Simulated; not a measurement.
**LiRu: a trial structure relaxed**

Where does this trial cell of LiRu go when cell and atoms are let free?

Method: DFT PBE, scalar-relativistic, plane waves, PAW.

## 1. The system as given

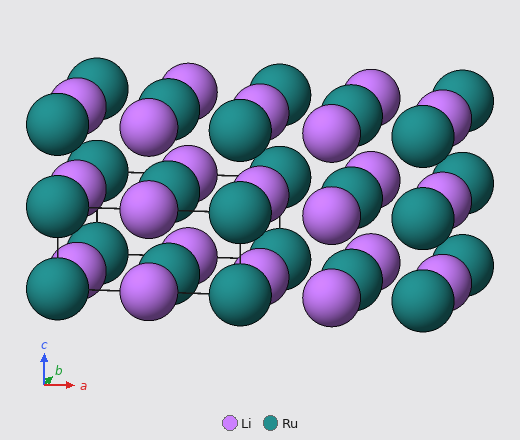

Start, viewed slightly off an axis; lithium purple, ruthenium teal. 2×1×2 cells are drawn. Atoms on the faces are drawn again on the opposite ones. The cell drawn here is the conventional one.

Coordinates:

```
Li Ru
1.0
     2.32246   -2.60578    0.00000
     2.32246    2.60578    0.00000
     0.00000    0.00000    2.08370
Li Ru
1 1
Direct
  0.50000 0.50000 0.00000
  0.00000 0.00000 0.00000
```

A structure generator made this guess: random cell by space group and Wyckoff sites (Cmmm, No. 65). Its size is a rough estimate.

## 2. A first look at the guess

input.yaml

```yaml
crystal:
  lattice:
    - [2.32245551, -2.60578143, 0.0]
    - [2.32245551, 2.60578143, 0.0]
    - [0.0, 0.0, 2.08370419]
  atoms:
    - { symbol: Li, position: [0.5, 0.5, 0.0] }
    - { symbol: Ru, position: [0.0, 0.0, 0.0] }
basis:
  ecutwfc: 420
kpoints:
  mp_grid: { grid: [6, 6, 8] }
hamiltonian:
  xc: pbe
scf:
  occupations: { method: gaussian, width: 0.1 }
  lower_state_search: "off"
output:
  forces: true
  stress: true
  eigenvalues: true
```

Started as:

```
> dft run input.yaml --threads 1 --pin off --max-ram 2048MiB --backend cpu --events-out ev --progress --plain --runs-dir out
```

Output (excerpt; [...] marks lines left out):

```text
Warning: RAYON_NUM_THREADS=1 ignored (pool sized by the plan → 1); use --threads N
[...]
Pseudopotentials: kind: paw
Pseudopotential: Li, paw, valence charge 3, recommended cutoff 420 eV (normal), Li.paw
Pseudopotential: Ru, paw, valence charge 16, recommended cutoff 420 eV (normal), Ru.paw
Functional definition: PBE
[...]
Crystal: 2 atoms, lattice volume = 25.220 Å³
Basis set: ecut = 420 eV, 493 PW (Γ), exchange–correlation on 48×48×30 points (8 copies of the dense FFT grid, shifted against one another)
Bands: 14, of which v1, the nominal top of the filled ones, is band 10 counted from 1 (9 counted from 0)
Symmetry: 8 space group operations
Space group: Cmmm (ITA 65), of the structure as read, at distance tolerance 2.9e-5 Å
k-points: 65 of 288
[...]
SCF iter   1: F=—  HF=-6080.981914 eV  |F-HF|=—  |Δ(HF+E_count)|=         —  Δρ=1.97e-2  dr2=6.62e-2  ethr=1.77e-3  ⟨swp⟩=5.2  Hψ=5078  notcnv=0
[...]
SCF iter   6: F=-6080.964615 eV  HF=-6080.964615 eV  |F-HF|=2.30e-8  |Δ(HF+E_count)|=   7.86e-8  Δρ=1.64e-5  dr2=1.70e-8  ethr=5.26e-10  ⟨swp⟩=6.3  Hψ=4261  notcnv=0
[...]
SCF converged after 6 iterations
Free energy (F): -6080.964615 eV
[...]
E sigma→0 (E₀):  -6080.961195 eV
Entropy (-TS):   -0.006840 eV (-3.420 meV/atom)
Fermi energy:    13.900693 eV
[...]
--- Forces (eV/Å), atoms counted from 1 ---
  atom   1  Li    -0.00000000     0.00000000     0.00000000
  atom   2  Ru     0.00000000     0.00000000     0.00000000
[...]
--- Stress (GPa, compression-positive) ---
       20.257112       0.000000       0.000000
        0.000000      -5.650167       0.000000
        0.000000       0.000000      92.185640
  P = ⅓ Tr σ = 35.5975 GPa (355.975 kbar)
--- Band table (eV; the first three rows and the last of 65) ---
  k-point 0: bands = ["-59.2303", "-31.9773", "-28.7750", "-28.7576", "-27.3422", "6.9198", "8.1724", "10.2093", "12.0869", "16.8663", "16.9232", "17.7857", "18.1689", "26.2087"]
[...]
```

Run time: 3 s. Hardware: 1 thread of AMD EPYC, shared host; peak memory 0.42 GiB.

From the probe: pressure 35.6 GPa, largest force 0.00 eV/Å, gap on this mesh none (metal). A cheap, loose relaxation comes first.

## 3. Coarse relaxation

input.yaml, as its differences from that of step 2:

```diff
@@ -21 +21,6 @@
   eigenvalues: true
+relax:
+  adjacent_minimum: "off"
+  f_tol: 0.04
+  max_steps: 70
+  cell: { stress_tol: 0.4 }
```

Started as:

```
> dft run input.yaml --threads 1 --pin off --max-ram 2048MiB --backend cpu --events-out ev --progress --plain --runs-dir out
```

Output:

```text
Warning: RAYON_NUM_THREADS=1 ignored (pool sized by the plan → 1); use --threads N
Engine: dft, x86_64-unknown-linux-gnu
[... 4 set-up lines as earlier in the session ...]
  parameter kappa = 0.804
  parameter beta = 0.06672455060314922
  exchange = pbe_x(kappa = kappa, mu = beta*pi^2/3)
  correlation = pbe_c(beta = beta)
Crystal: 2 atoms, lattice volume = 25.220 Å³
Basis set: ecut = 420 eV, 493 PW (Γ), exchange–correlation on 48×48×30 points (8 copies of the dense FFT grid, shifted against one another)
Bands: 14, of which v1, the nominal top of the filled ones, is band 10 counted from 1 (9 counted from 0)
[... 2 set-up lines as earlier in the session ...]
k-points: 65 of 288
Non-local potential: Li, projectors of the file, l = 0: 3, l = 1: 2, l = 2: 1
Non-local potential: Ru, projectors of the file, l = 0: 3, l = 1: 2, l = 2: 2, l = 3: 1
PAW form: soft (Blöchl's): semilocal exchange-correlation on the pseudo side does not see the compensation charge
PAW one-centre angular grid: Li, 110 points (default); XC on 64 Gauss nodes
PAW one-centre angular grid: Ru, 590 points (default); XC on 64 Gauss nodes
Initial density: superposition of atomic densities (neutral atoms: chi_scale 0, normalization atom), corrected by the library's trained network
Initial wavefunctions: pseudopotential atomic-orbital guess
Functional: x = pbe(κ = 0.804, μ = 0.2195149727645171), c = pbe(β = 0.06672455060314922)
SCF iter   1: F=—  HF=-6080.981914 eV  |F-HF|=—  |Δ(HF+E_count)|=         —  Δρ=1.97e-2  dr2=6.62e-2  ethr=1.77e-3  ⟨swp⟩=5.2  Hψ=5078  notcnv=0
preconditioner: auto → none  [metal: Δε(μ)=0.049 eV  Ē_g=8.705 eV  σ=0.100 eV  W_gap=0.27  n_scr=6 (ndim 8)  ℏωp=22.2 eV  f_vac=0.000  D(μ)=1.23/eV (n_scr^D=8)  sad-step TF]
SCF iter   2: F=—  HF=-6080.972749 eV  |F-HF|=—  |Δ(HF+E_count)|=   9.16e-3  Δρ=1.07e-2  dr2=3.00e-2  ethr=3.49e-4  ⟨swp⟩=1.0  Hψ=1430  notcnv=0
SCF iter   3: F=—  HF=-6080.964704 eV  |F-HF|=—  |Δ(HF+E_count)|=   8.05e-3  Δρ=1.35e-3  dr2=5.65e-4  ethr=1.58e-4  ⟨swp⟩=2.1  Hψ=1166  notcnv=0
SCF iter   4: F=—  HF=-6080.964558 eV  |F-HF|=—  |Δ(HF+E_count)|=   1.46e-4  Δρ=4.57e-4  dr2=2.23e-5  ethr=2.98e-6  ⟨swp⟩=2.1  Hψ=1389  notcnv=0
SCF iter   5: F=—  HF=-6080.964615 eV  |F-HF|=—  |Δ(HF+E_count)|=   5.64e-5  Δρ=8.11e-5  dr2=8.19e-7  ethr=1.18e-7  ⟨swp⟩=2.6  Hψ=1492  notcnv=0
SCF iter   6: F=-6080.964615 eV  HF=-6080.964615 eV  |F-HF|=2.30e-8  |Δ(HF+E_count)|=   7.86e-8  Δρ=1.64e-5  dr2=1.70e-8  ethr=5.26e-10  ⟨swp⟩=6.3  Hψ=4261  notcnv=0
SCF 1 converged in 6 iterations: F = -6080.964615 eV  dr2 = 1.70e-8
relax step   1: F+E_penalty+E_count = -6080.96461462 eV  Δ(F+E_penalty+E_count) = +0.000e0 eV  max|allowed force component| = 7.889e-31 eV/Å  Δτ_max = 0.0000 Å  P = +35.598 GPa  Ω = 25.220 Å³  (6 SCF iters, dr2 threshold 1.00e-7 eV, accepted)
Crystal: 2 atoms, lattice volume = 26.677 Å³
Basis set: ecut = 420 eV, 529 PW (Γ), exchange–correlation on 48×48×30 points (8 copies of the dense FFT grid, shifted against one another)
Initial density: handed on by an earlier stage of this run
Initial wavefunctions: those handed on with the density
iter 1 solved again at ethr=8.64e-5 eV; its pass at ethr=3.10e-3 eV (dr2=1.64e-2 eV) is discarded
SCF iter   1: F=—  HF=-6081.524214 eV  |F-HF|=—  |Δ(HF+E_count)|=         —  Δρ=1.03e-2  dr2=1.55e-2  ethr=8.64e-5  ⟨swp⟩=2.0  Hψ=6285  notcnv=0
preconditioner: auto → none  [metal: Δε(μ)=0.049 eV  Ē_g=8.078 eV  σ=0.100 eV  W_gap=0.27  n_scr=6 (ndim 8)  ℏωp=21.6 eV  f_vac=0.000  D(μ)=1.39/eV (n_scr^D=10)]
SCF iter   2: F=—  HF=-6081.520878 eV  |F-HF|=—  |Δ(HF+E_count)|=   3.34e-3  Δρ=2.52e-3  dr2=4.39e-4  ethr=8.18e-5  ⟨swp⟩=2.8  Hψ=1415  notcnv=0
SCF iter   3: F=—  HF=-6081.521010 eV  |F-HF|=—  |Δ(HF+E_count)|=   1.33e-4  Δρ=8.98e-4  dr2=4.67e-5  ethr=2.31e-6  ⟨swp⟩=1.1  Hψ=944  notcnv=0
SCF iter   4: F=—  HF=-6081.521091 eV  |F-HF|=—  |Δ(HF+E_count)|=   8.03e-5  Δρ=6.58e-5  dr2=3.26e-7  ethr=2.46e-7  ⟨swp⟩=2.4  Hψ=1473  notcnv=0
iter 5 did not close the SCF: its close was put off for the readings that it lacked (scf_convergence_deferred on its scf_iter line)
SCF iter   5: F=-6081.521091 eV  HF=-6081.521091 eV  |F-HF|=5.69e-9  |Δ(HF+E_count)|=   1.06e-7  Δρ=1.36e-5  dr2=2.97e-8  ethr=1.71e-9  ⟨swp⟩=2.6  Hψ=1522  notcnv=0
SCF iter   6: F=-6081.521091 eV  HF=-6081.521091 eV  |F-HF|=5.31e-10  |Δ(HF+E_count)|=   1.75e-9  Δρ=2.53e-6  dr2=1.34e-9  ethr=1.56e-10  ⟨swp⟩=2.0  Hψ=2748  notcnv=0
SCF 2 converged in 6 iterations: F = -6081.521091 eV  dr2 = 1.34e-9
relax step   2: F+E_penalty+E_count = -6081.52109081 eV  Δ(F+E_penalty+E_count) = -5.565e-1 eV  max|allowed force component| = 1.972e-31 eV/Å  Δτ_max = 0.0000 Å  P = +17.007 GPa  Ω = 26.677 Å³  energy of the carried Pulay correction = -8.295e-4 eV  (6 SCF iters, dr2 threshold 2.00e-7 eV, accepted)
Crystal: 2 atoms, lattice volume = 27.266 Å³
Basis set: ecut = 420 eV, 515 PW (Γ), exchange–correlation on 48×48×30 points (8 copies of the dense FFT grid, shifted against one another)
iter 1 solved again at ethr=1.94e-4 eV; its pass at ethr=3.10e-3 eV (dr2=3.69e-2 eV) is discarded
SCF iter   1: F=—  HF=-6081.839812 eV  |F-HF|=—  |Δ(HF+E_count)|=         —  Δρ=1.41e-2  dr2=3.65e-2  ethr=1.94e-4  ⟨swp⟩=1.1  Hψ=6748  notcnv=0
preconditioner: auto → none  [metal: Δε(μ)=0.035 eV  Ē_g=7.755 eV  σ=0.100 eV  W_gap=0.19  n_scr=6 (ndim 8)  ℏωp=21.3 eV  f_vac=0.000  D(μ)=1.57/eV (n_scr^D=10)]
SCF iter   2: F=—  HF=-6081.831460 eV  |F-HF|=—  |Δ(HF+E_count)|=   8.35e-3  Δρ=4.23e-3  dr2=2.23e-3  ethr=1.92e-4  ⟨swp⟩=2.1  Hψ=1214  notcnv=0
SCF iter   3: F=—  HF=-6081.831214 eV  |F-HF|=—  |Δ(HF+E_count)|=   2.46e-4  Δρ=1.09e-3  dr2=1.07e-4  ethr=1.17e-5  ⟨swp⟩=1.4  Hψ=1032  notcnv=0
SCF iter   4: F=—  HF=-6081.831245 eV  |F-HF|=—  |Δ(HF+E_count)|=   3.14e-5  Δρ=1.53e-4  dr2=1.50e-6  ethr=5.61e-7  ⟨swp⟩=2.5  Hψ=1455  notcnv=0
iter 5 did not close the SCF: its close was put off for the readings that it lacked (scf_convergence_deferred on its scf_iter line)
SCF iter   5: F=-6081.831246 eV  HF=-6081.831246 eV  |F-HF|=4.84e-8  |Δ(HF+E_count)|=   9.35e-7  Δρ=3.37e-5  dr2=7.98e-8  ethr=7.89e-9  ⟨swp⟩=2.4  Hψ=1448  notcnv=0
SCF iter   6: F=-6081.831246 eV  HF=-6081.831246 eV  |F-HF|=5.13e-10  |Δ(HF+E_count)|=   5.80e-8  Δρ=2.88e-6  dr2=8.74e-10  ethr=4.20e-10  ⟨swp⟩=3.0  Hψ=3567  notcnv=0
SCF 3 converged in 6 iterations: F = -6081.831246 eV  dr2 = 8.74e-10
relax step   3: F+E_penalty+E_count = -6081.83124644 eV  Δ(F+E_penalty+E_count) = -3.102e-1 eV  max|allowed force component| = 9.861e-31 eV/Å  Δτ_max = 0.0000 Å  P = +6.183 GPa  Ω = 27.266 Å³  energy of the carried Pulay correction = -1.428e-3 eV  (6 SCF iters, dr2 threshold 2.00e-7 eV, accepted)
Crystal: 2 atoms, lattice volume = 28.556 Å³
Basis set: ecut = 420 eV, 547 PW (Γ), exchange–correlation on 48×48×30 points (8 copies of the dense FFT grid, shifted against one another)
iter 1 solved again at ethr=1.45e-5 eV; its pass at ethr=3.10e-3 eV (dr2=2.75e-3 eV) is discarded
SCF iter   1: F=—  HF=-6081.866956 eV  |F-HF|=—  |Δ(HF+E_count)|=         —  Δρ=4.93e-3  dr2=2.66e-3  ethr=1.45e-5  ⟨swp⟩=2.0  Hψ=6808  notcnv=0
preconditioner: auto → none  [metal: Δε(μ)=0.020 eV  Ē_g=7.416 eV  σ=0.100 eV  W_gap=0.11  n_scr=4 (ndim 8)  ℏωp=20.8 eV  f_vac=0.000  D(μ)=1.90/eV (n_scr^D=18)]
SCF iter   2: F=—  HF=-6081.866424 eV  |F-HF|=—  |Δ(HF+E_count)|=   5.31e-4  Δρ=1.88e-3  dr2=4.19e-4  ethr=1.40e-5  ⟨swp⟩=1.2  Hψ=1012  notcnv=0
SCF iter   3: F=—  HF=-6081.866422 eV  |F-HF|=—  |Δ(HF+E_count)|=   2.47e-6  Δρ=3.57e-4  dr2=1.07e-5  ethr=2.20e-6  ⟨swp⟩=1.8  Hψ=1208  notcnv=0
SCF iter   4: F=—  HF=-6081.866380 eV  |F-HF|=—  |Δ(HF+E_count)|=   4.17e-5  Δρ=4.84e-5  dr2=1.88e-7  ethr=5.65e-8  ⟨swp⟩=2.6  Hψ=1534  notcnv=0
iter 5 did not close the SCF: its close was put off for the readings that it lacked (scf_convergence_deferred on its scf_iter line)
SCF iter   5: F=-6081.866380 eV  HF=-6081.866380 eV  |F-HF|=1.29e-9  |Δ(HF+E_count)|=   1.23e-7  Δρ=7.85e-6  dr2=8.39e-9  ethr=9.90e-10  ⟨swp⟩=2.3  Hψ=1333  notcnv=0
SCF iter   6: F=-6081.866380 eV  HF=-6081.866380 eV  |F-HF|=1.82e-11  |Δ(HF+E_count)|=   2.14e-9  Δρ=1.59e-6  dr2=2.85e-10  ethr=4.42e-11  ⟨swp⟩=2.2  Hψ=3105  notcnv=0
SCF 4 converged in 6 iterations: F = -6081.866380 eV  dr2 = 2.85e-10
relax step   4: F+E_penalty+E_count = -6081.86638043 eV  Δ(F+E_penalty+E_count) = -3.513e-2 eV  max|allowed force component| = 1.972e-31 eV/Å  Δτ_max = 0.0000 Å  P = -1.635 GPa  Ω = 28.556 Å³  energy of the carried Pulay correction = -2.135e-3 eV  (6 SCF iters, dr2 threshold 2.00e-7 eV, accepted)
Crystal: 2 atoms, lattice volume = 28.295 Å³
Basis set: ecut = 420 eV, 523 PW (Γ), exchange–correlation on 48×48×30 points (8 copies of the dense FFT grid, shifted against one another)
iter 1 solved again at ethr=6.79e-7 eV; its pass at ethr=3.10e-3 eV (dr2=1.29e-4 eV) is discarded
SCF iter   1: F=—  HF=-6081.871054 eV  |F-HF|=—  |Δ(HF+E_count)|=         —  Δρ=1.30e-3  dr2=1.23e-4  ethr=6.79e-7  ⟨swp⟩=2.9  Hψ=6644  notcnv=0
preconditioner: auto → none  [metal: Δε(μ)=0.058 eV  Ē_g=7.487 eV  σ=0.100 eV  W_gap=0.32  n_scr=4 (ndim 8)  ℏωp=20.9 eV  f_vac=0.000  D(μ)=1.73/eV (n_scr^D=18)]
SCF iter   2: F=—  HF=-6081.871001 eV  |F-HF|=—  |Δ(HF+E_count)|=   5.31e-5  Δρ=4.57e-4  dr2=1.51e-5  ethr=6.46e-7  ⟨swp⟩=2.1  Hψ=1499  notcnv=0
SCF iter   3: F=—  HF=-6081.871003 eV  |F-HF|=—  |Δ(HF+E_count)|=   2.26e-6  Δρ=1.02e-4  dr2=6.57e-7  ethr=7.95e-8  ⟨swp⟩=1.0  Hψ=936  notcnv=0
iter 4 did not close the SCF: its close was put off for the readings that it lacked (scf_convergence_deferred on its scf_iter line)
SCF iter   4: F=-6081.871003 eV  HF=-6081.871003 eV  |F-HF|=5.40e-9  |Δ(HF+E_count)|=   4.41e-7  Δρ=1.20e-5  dr2=9.26e-9  ethr=3.46e-9  ⟨swp⟩=2.3  Hψ=1540  notcnv=0
iter 5 did not close the SCF: its close was put off for the readings that it lacked (scf_convergence_deferred on its scf_iter line)
SCF iter   5: F=-6081.871003 eV  HF=-6081.871003 eV  |F-HF|=5.37e-11  |Δ(HF+E_count)|=   6.82e-9  Δρ=1.46e-6  dr2=1.57e-10  ethr=4.88e-11  ⟨swp⟩=2.4  Hψ=1219  notcnv=0
SCF iter   6: F=-6081.871003 eV  HF=-6081.871003 eV  |F-HF|=1.82e-12  |Δ(HF+E_count)|=  8.46e-11  Δρ=1.32e-7  dr2=2.51e-12  ethr=1.00e-12  ⟨swp⟩=1.2  Hψ=2638  notcnv=0
SCF 5 converged in 6 iterations: F = -6081.871003 eV  dr2 = 2.51e-12
relax step   5: F+E_penalty+E_count = -6081.87100330 eV  Δ(F+E_penalty+E_count) = -4.623e-3 eV  max|allowed force component| = 3.081e-33 eV/Å  Δτ_max = 0.0000 Å  P = -0.020 GPa  Ω = 28.295 Å³  energy of the carried Pulay correction = -1.963e-3 eV  (6 SCF iters, dr2 threshold 2.00e-7 eV, accepted)
Basis set: ecut = 420 eV, 523 PW (Γ), exchange–correlation on 48×48×32 points (8 copies of the dense FFT grid, shifted against one another)
Initial wavefunctions: pseudopotential atomic-orbital guess (no wavefunctions were taken with the density)
iter 1 solved again at ethr=2.16e-7 eV; its pass at ethr=3.10e-3 eV (dr2=4.11e-5 eV) is discarded
SCF iter   1: F=—  HF=-6081.873894 eV  |F-HF|=—  |Δ(HF+E_count)|=         —  Δρ=1.10e-3  dr2=1.70e-5  ethr=2.16e-7  ⟨swp⟩=3.0  Hψ=6927  notcnv=0
preconditioner: auto → none  [metal: Δε(μ)=0.053 eV  Ē_g=7.486 eV  σ=0.100 eV  W_gap=0.29  n_scr=4 (ndim 8)  ℏωp=20.9 eV  f_vac=0.000  D(μ)=1.73/eV (n_scr^D=18)]
SCF iter   2: F=—  HF=-6081.874570 eV  |F-HF|=—  |Δ(HF+E_count)|=   6.77e-4  Δρ=5.46e-4  dr2=3.78e-6  ethr=8.92e-8  ⟨swp⟩=2.3  Hψ=1198  notcnv=0
SCF iter   3: F=—  HF=-6081.874777 eV  |F-HF|=—  |Δ(HF+E_count)|=   2.07e-4  Δρ=4.85e-5  dr2=2.03e-7  ethr=1.99e-8  ⟨swp⟩=2.0  Hψ=1339  notcnv=0
SCF iter   4: F=—  HF=-6081.874778 eV  |F-HF|=—  |Δ(HF+E_count)|=   1.01e-6  Δρ=8.34e-6  dr2=1.04e-8  ethr=1.07e-9  ⟨swp⟩=2.2  Hψ=1267  notcnv=0
iter 5 did not close the SCF: its close was put off for the readings that it lacked (scf_convergence_deferred on its scf_iter line)
SCF iter   5: F=-6081.874778 eV  HF=-6081.874778 eV  |F-HF|=1.81e-10  |Δ(HF+E_count)|=   2.43e-8  Δρ=1.51e-6  dr2=4.30e-10  ethr=5.49e-11  ⟨swp⟩=2.1  Hψ=1379  notcnv=0
SCF iter   6: F=-6081.874778 eV  HF=-6081.874778 eV  |F-HF|=9.09e-12  |Δ(HF+E_count)|=  2.64e-11  Δρ=1.80e-7  dr2=2.88e-12  ethr=2.26e-12  ⟨swp⟩=2.1  Hψ=3081  notcnv=0
SCF 6 converged in 6 iterations: F = -6081.874778 eV  dr2 = 2.88e-12
relax step   6: F+E_penalty+E_count = -6081.87477824 eV  Δ(F+E_penalty+E_count) = -3.775e-3 eV  max|allowed force component| = 7.889e-31 eV/Å  Δτ_max = 0.0000 Å  P = +0.224 GPa  Ω = 28.295 Å³  stress off target by 3.64e-1 GPa  SCF on the basis re-selected at this cell (its energy is not comparable with the rows above)  (6 SCF iters)
basis re-selected at this cell: Δ(F+E_penalty+E_count) = -3.775e-3 eV, ΔP = +0.244 GPa vs the last step (what re-selecting the basis moved, of the pressure what is left beyond the Pulay correction that the steps carried, after the strain that the cell walked since its last selection, with what the two solves' SCF thresholds leave and, on support functions, any second-order correction that the steps lacked; it is no measure of the basis error at this ecutwfc). The dense FFT grid was sized anew with the basis: this SCF ran on 24×24×16 points, the steps before it on 24×24×15, so part of this shift can come from that change (see relax.cell in the input reference). This SCF's stress stands 3.64e-1 GPa from its target on what of the cell is left free (relax.cell.stress_tol is 4.00e-1 GPa) and its largest allowed force component is 7.89e-31 eV/Å (relax.f_tol is 4.00e-2 eV/Å): within both
SCF converged after 6 iterations
Free energy (F): -6081.874778 eV
Harris-Foulkes:  -6081.874778 eV  (|F-HF|=9.09e-12)
Internal energy: -6081.866115 eV  (E = F + TS)
E sigma→0 (E₀):  -6081.870446 eV
Entropy (-TS):   -0.008664 eV (-4.332 meV/atom)
Fermi energy:    11.766737 eV
--- Per-component energies (eV) ---
  E_band       = -286.843587
  E_kinetic    = 538.703818
  E_local      = -2081.926440  (includes V_loc(G=0)·N_el)
  E_nonlocal   = 313.295621
  E_hartree    = 715.619208
  E_xc         = -200.171927
  E_vxc        = -251.458101  (∫ρ·V_xc dr)
  E_paw        = -3483.315683  (= ΣΔE_a)
  E_vpaw       = -236.696756  (= ΣTr[D̂ρ^β])
  E_aug_tail   = -0.000187  (compensation charges beyond the density's cutoff)
  E_ewald      = -1884.070525
  E_smearing   = -0.008664  (= −TS)
  E_closure    = -0.000000  (closes the sum)
  Σ components = -6081.874778   (vs F -6081.874778, Δ=0.00e0)
--- Forces (eV/Å), atoms counted from 1 ---
  atom   1  Li    -0.00000000     0.00000000     0.00000000
  atom   2  Ru     0.00000000    -0.00000000     0.00000000
  max |Σ_I F_I| component: 1.58e-30 eV/Å
--- Stress (GPa, compression-positive) ---
        0.246617       0.000000      -0.000000
        0.000000       0.061569      -0.000000
       -0.000000      -0.000000       0.363809
  P = ⅓ Tr σ = 0.2240 GPa (2.240 kbar)
--- Band table (eV; the first three rows and the last of 65) ---
  k-point 0: bands = ["-60.7362", "-33.4535", "-30.4781", "-30.4781", "-30.2287", "6.1315", "7.1635", "8.8610", "10.7762", "13.2814", "13.2819", "16.6888", "16.6920", "24.1907"]
  k-point 1: bands = ["-60.6970", "-33.4405", "-30.5075", "-30.4471", "-30.4470", "6.8554", "7.7149", "9.0719", "10.9051", "12.1336", "12.1349", "17.5972", "17.5986", "23.5843"]
  k-point 2: bands = ["-60.6012", "-33.4092", "-31.1550", "-30.3714", "-30.3713", "8.0619", "9.6261", "9.8730", "10.2909", "10.2926", "11.2311", "19.2287", "19.2289", "20.7265"]
  k-point 64: bands = ["-60.4599", "-33.3628", "-32.0095", "-30.2917", "-30.2915", "7.5769", "7.5774", "10.8517", "12.3515", "13.8209", "15.7478", "17.4296", "17.4381", "19.7458"]
--- Relaxed structure (5 steps of the walk, 5 accepted, 1 SCFs on fresh bases) ---
  F+E_penalty+E_count = -6081.87477824 eV   max|allowed force component| = 7.889e-31 eV/Å   (the final SCF, on the basis selected at the relaxed cell)
  cell:  # Å, volume = 28.2951 Å³
    - [2.4513955584211735, -2.4536304655435974, 0.0]
    - [2.4513955584211735, 2.4536304655435974, 0.0]
    - [0.0, 0.0, 2.352116682339308]
  atoms:
    - { symbol: Li, position: [0.5, 0.5, 0.0] }
    - { symbol: Ru, position: [-2.5914516124401932e-36, -2.5914516124401932e-36, 0.0] }
```

Wall time 23 s (1 thread of AMD EPYC, shared host); peak memory 0.44 GiB.

The steps of the relaxation:

| step | E - E(step 1) (eV/cell) | largest force component (eV/Å) | pressure (GPa) | volume (Å³) |
| --- | --- | --- | --- | --- |
| 1 | 0.0000 | 0.0000 | 35.60 | 25.22 |
| 2 | -0.5565 | 0.0000 | 17.01 | 26.68 |
| 3 | -0.8666 | 0.0000 | 6.18 | 27.27 |
| 4 | -0.9018 | 0.0000 | -1.64 | 28.56 |
| 5 | -0.9064 | 0.0000 | -0.02 | 28.30 |
| 6 | -0.9102 | 0.0000 | 0.22 | 28.30 |

Step 1 is the start. Step 6 repeats the geometry before it on a plane-wave basis chosen anew for that cell, so its energy need not be comparable with the rows above.

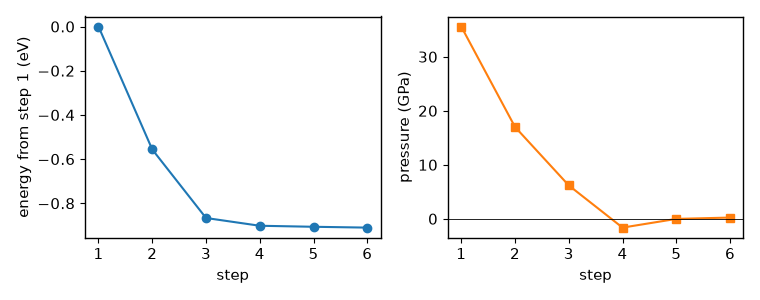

Energy and pressure along the relaxation.

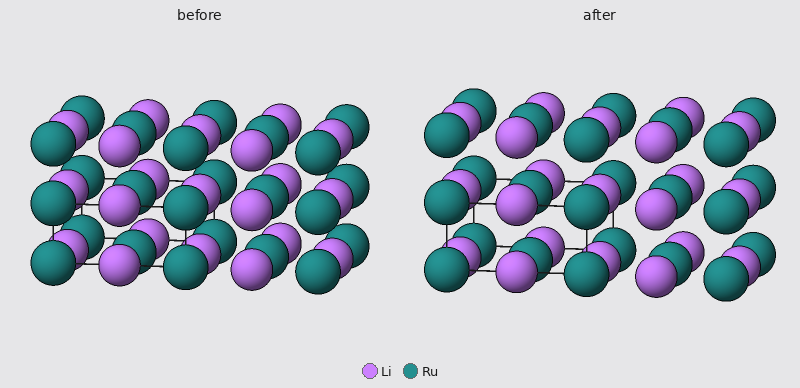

Before and after, at one scale.

Lengths and angles in the start's conventional setting:

|  | before | after | change |
| --- | --- | --- | --- |
| a (Å) | 4.645 | 4.903 | +5.6 % |
| b (Å) | 5.212 | 4.907 | -5.8 % |
| c (Å) | 2.084 | 2.352 | +12.9 % |
| volume (Å³/atom) | 12.61 | 14.15 | +12.2 % |
| shortest distance (Å) | 2.084 | 2.352 | +12.9 % |
| space group (0.01 Å) | Cmmm | P4/mmm | changed |

The run keeps the 8 symmetry operations of the start, so it could not have lowered the symmetry.

(Continued in part 2 of 2.)
